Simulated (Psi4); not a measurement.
# wB97X/6-31G(d) (spherical functions) run of C3H4O2 (methylglyoxal)

What is the energy change on altering one bond length of C3H4O2 (methylglyoxal) at wB97X/6-31G* (spherical functions)? 

Program for the calculation: Psi4 1.11.

1 further run of the same task is left out (it didn't finish). Runs told in other sessions of the task aren't counted.

## Step 1: The structure to begin with

C3H4O2 has 9 atoms, charge 0, and is taken as a singlet. As SMILES, `CC(=O)C=O`. The coordinates come from a PBE0-D4/def2-TZVP relaxation. This is one conformer, not always the lowest.

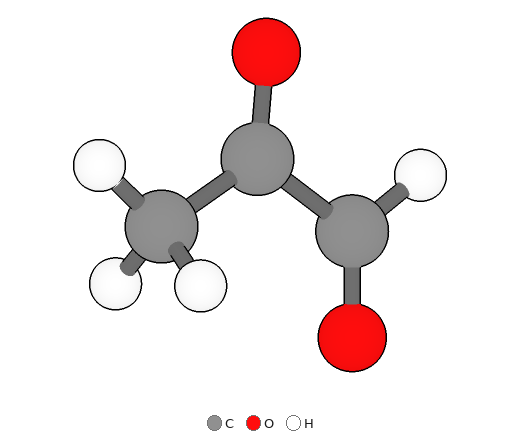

The structure, seen from a chosen angle (carbon grey, oxygen red, hydrogen white).

## Step 2: Energy and gradient at wB97X/6-31G(d) (spherical functions)

calc.in

```
memory 2200 mb

molecule molecule1 {
  0 1
  C
  C 1 R2
  O 2 R3 1 A3
  C 2 R4 3 A4 1 D4
  O 4 R5 2 A5 3 D5
  H 1 R6 2 A6 3 D6
  H 1 R7 6 A7 2 D7
  H 1 R8 7 A8 6 D8
  H 4 R9 5 A9 2 D9

  R2 = 1.491446
  R3 = 1.20463
  A3 = 125.32286
  R4 = 1.529641
  A4 = 117.4754
  D4 = -179.94701
  R5 = 1.197383
  A5 = 123.30322
  D5 = -179.95449
  R6 = 1.093082
  A6 = 109.80094
  D6 = 122.89595
  R7 = 1.08773
  A7 = 110.63692
  D7 = 121.75011
  R8 = 1.093327
  A8 = 110.50493
  D8 = -117.13839
  R9 = 1.108662
  A9 = 123.48205
  D9 = -179.99386
  symmetry c1
  no_reorient
  no_com
}

set puream true
set e_convergence 1e-09
set d_convergence 1e-08
set scf_type pk
set dft_radial_points 99
set dft_spherical_points 590

E = gradient("wb97x/6-31G*")
```

The run is started by

```
$ psi4 -n 1 calc.in calc.out
```

calc.out:

```text
[...]
  Running in c1 symmetry.
[...]
  Nuclear repulsion =  160.594018218054231
[...]
  Multiplicity = 1
[...]
  Nalpha       = 19
  Nbeta        = 19
[...]
    Number of basis functions: 78
[...]
   @RKS iter   1:  -266.89240725242576   -7.39005e-01   8.47890e-03 DIIS/ADIIS
[...]
   @RKS iter  12:  -267.07520913264455   -4.83169e-12   8.19755e-09 DIIS
[...]
    Orbital Energies [Eh]
    ---------------------
    Doubly Occupied:
       1A    -19.248969     2A    -19.236804     3A    -10.377231
       4A    -10.374810     5A    -10.276668     6A     -1.213421
       7A     -1.195017     8A     -0.899528     9A     -0.800433
      10A     -0.671477    11A     -0.610542    12A     -0.590542
      13A     -0.583005    14A     -0.547757    15A     -0.518683
      16A     -0.518453    17A     -0.478604    18A     -0.427084
      19A     -0.354239
[...]
  @RKS Final Energy:  -267.07520913264455
   => Energetics <=
    Nuclear Repulsion Energy =            160.5940182180542308
    One-Electron Energy =                -681.1421006699947611
    Two-Electron Energy =                 278.0081217701514333
    DFT Exchange-Correlation Energy =     -24.5352484508554163
    Empirical Dispersion Energy =           0.0000000000000000
    VV10 Nonlocal Energy =                  0.0000000000000000
    Total Energy =                       -267.0752091326445452
[...]
 Multipole Moments:
 ------------------------------------------------------------------------------------
     Multipole            Electronic (a.u.)      Nuclear  (a.u.)        Total (a.u.)
 ------------------------------------------------------------------------------------
 L = 1.  Multiply by 2.5417464519 to convert [e a0] to [Debye]
 Dipole X            :         -0.0030254            0.0050797            0.0020543
 Dipole Y            :          0.8156901           -0.8358429           -0.0201528
 Dipole Z            :          3.1556942           -3.5189654           -0.3632712
 Magnitude           :                                                    0.3638356
[...]
  -Total Gradient:
     Atom            X                  Y                   Z
    ------   -----------------  -----------------  -----------------
       1       -0.000102149997    -0.002752410197     0.003620127503
       2        0.000043206979    -0.006115717038     0.001355400437
       3        0.000009505431     0.009659232876    -0.006853872949
       4       -0.000025179153     0.009684858178    -0.008120133248
       5        0.000010705280    -0.012147960887     0.007748500615
       6        0.001555902330    -0.000197498405     0.000856356786
       7        0.000033904073     0.001830658837     0.000899605304
       8       -0.001519089108    -0.000167274902     0.000870352891
       9       -0.000002602496     0.000213086612    -0.000394385742
[...]
```

Wall time 18 s (1 thread of AMD EPYC 9R45 (Zen 5), shared host); peak memory 1.3 GiB.

## Step 3: The distorted shape: a single-point energy at wB97X/6-31G(d) (spherical functions)

input.json

```json
{
  "schema_name": "qcschema_input",
  "schema_version": 1,
  "molecule": {
    "schema_name": "qcschema_molecule",
    "schema_version": 2,
    "symbols": ["C", "C", "O", "C", "O", "H", "H", "H", "H"],
    "geometry": [-0.61933506, -0.9762533, -1.21449863, 0.31764784, 0.78355415, 0.77765065, 2.09202509, 0.39385483, 2.14944063, -1.09201226, 3.28659089, 1.09897968, -2.88067583, 3.8750894, -0.15572288, -2.6062498, -1.42589474, -0.87274166, 1.08593112, -3.54482385, -1.24786175, -0.55413951, -0.04030975, -3.05528085, -0.2906172, 4.49777305, 2.60898423],
    "molecular_charge": 0,
    "molecular_multiplicity": 1,
    "fix_symmetry": "c1",
    "fix_com": true,
    "fix_orientation": true
  },
  "driver": "energy",
  "model": {
    "method": "wb97x",
    "basis": "6-31G*"
  },
  "keywords": {
    "puream": true,
    "e_convergence": 1e-09,
    "d_convergence": 1e-08,
    "scf_type": "pk",
    "dft_radial_points": 99,
    "dft_spherical_points": 590,
    "scf_properties": ["QUADRUPOLE", "LOWDIN_CHARGES", "DIPOLE"]
  }
}
```

The run is started by

```
$ psi4 --qcschema input.json -n 1 --memory 2200MB
```

stdout:

```text
[...]
  Running in c1 symmetry.
[...]
  Nuclear repulsion =  158.852334396906627
[...]
  Multiplicity = 1
[...]
  Nalpha       = 19
  Nbeta        = 19
[...]
    Number of basis functions: 78
[...]
   @RKS iter   1:  -266.79980911076058   -8.76715e-01   8.47448e-03 ADIIS/DIIS
[...]
   @RKS iter  13:  -266.99448778275632   -2.78533e-12   5.64583e-09 DIIS
[...]
    Orbital Energies [Eh]
    ---------------------
    Doubly Occupied:
       1A    -19.252897     2A    -19.238615     3A    -10.381269
       4A    -10.380568     5A    -10.319749     6A     -1.217128
       7A     -1.197012     8A     -0.893953     9A     -0.797677
      10A     -0.666900    11A     -0.611786    12A     -0.593886
      13A     -0.587079    14A     -0.547983    15A     -0.523300
      16A     -0.481283    17A     -0.445178    18A     -0.426641
      19A     -0.357842
[...]
  @RKS Final Energy:  -266.99448778275632
   => Energetics <=
    Nuclear Repulsion Energy =            158.8523343969066275
    One-Electron Energy =                -677.5685092865603565
    Two-Electron Energy =                 276.1515119677869166
    DFT Exchange-Correlation Energy =     -24.4298248608894930
    Empirical Dispersion Energy =           0.0000000000000000
    VV10 Nonlocal Energy =                  0.0000000000000000
    Total Energy =                       -266.9944877827563232
[...]
 Multipole Moments:
 ------------------------------------------------------------------------------------
     Multipole            Electronic (a.u.)      Nuclear  (a.u.)        Total (a.u.)
 ------------------------------------------------------------------------------------
 L = 1.  Multiply by 2.5417464519 to convert [e a0] to [Debye]
 Dipole X            :         16.8771568          -17.0364782           -0.1593214
 Dipole Y            :        -52.3072512           52.2016490           -0.1056022
 Dipole Z            :        -17.5750949           17.3556322           -0.2194628
 Magnitude           :                                                    0.2910310
 L = 2.  Multiply by 1.3450342976 to convert [e a0^2] to [Debye ang]
 Quadrupole XX       :       -144.6025243          119.8240121          -24.7785122
 Quadrupole XY       :        103.2307756         -100.5422193            2.6885563
[...]
```

The result, in JSON:

```text
{
 "driver": "energy",
 "model": {
  "method": "wb97x",
  "basis": "6-31G*"
 },
 "success": true,
 "return_result": -266.9944877827563,
 "properties": {
  "calcinfo_nbasis": 78,
  "calcinfo_nmo": 78,
  "calcinfo_nalpha": 19,
  "calcinfo_nbeta": 19,
  "calcinfo_natom": 9,
  "nuclear_repulsion_energy": 158.85233439690663,
  "return_energy": -266.9944877827563,
  "scf_one_electron_energy": -677.5685092865604,
  "scf_two_electron_energy": 276.1515119677869,
  "scf_xc_energy": -24.429824860889493,
  "scf_dipole_moment": [-0.15932135192191765, -0.10560218416222966, -0.21946277508618905],
  "scf_total_energy": -266.9944877827563,
  "scf_iterations": 13
 }
}
```

Wall time 14 s (1 thread of AMD EPYC 9R45 (Zen 5), shared host); peak memory 1.3 GiB.

## Step 4: Summary of results

At wB97X/6-31G* (spherical functions):

```
                                                         quantity          value
                                        first shape: total energy  -267.07521 Eh
                                       first shape: dipole moment         0.92 D
                                         first shape: HOMO energy       -9.64 eV
                                         first shape: LUMO energy       -0.04 eV
                                       first shape: HOMO–LUMO gap        9.60 eV
                            first shape: largest force on an atom     0.741 eV/Å
                                    distorted shape: total energy  -266.99449 Eh
                                   distorted shape: dipole moment         0.74 D
                                     distorted shape: HOMO energy       -9.74 eV
                                     distorted shape: LUMO energy       -0.13 eV
                                   distorted shape: HOMO–LUMO gap        9.60 eV
energy change with the C1–H7 bond stretched from 1.088 to 1.632 Å       2.197 eV
```

With the C1–H7 bond stretched from 1.088 to 1.632 Å the energy rises by 2.20 eV (51 kcal/mol). The first shape isn't relaxed at this level, so the change isn't measured from a minimum. The largest force (first shape) is 0.74 eV/Å: the shape isn't a stationary point for this species at this level.
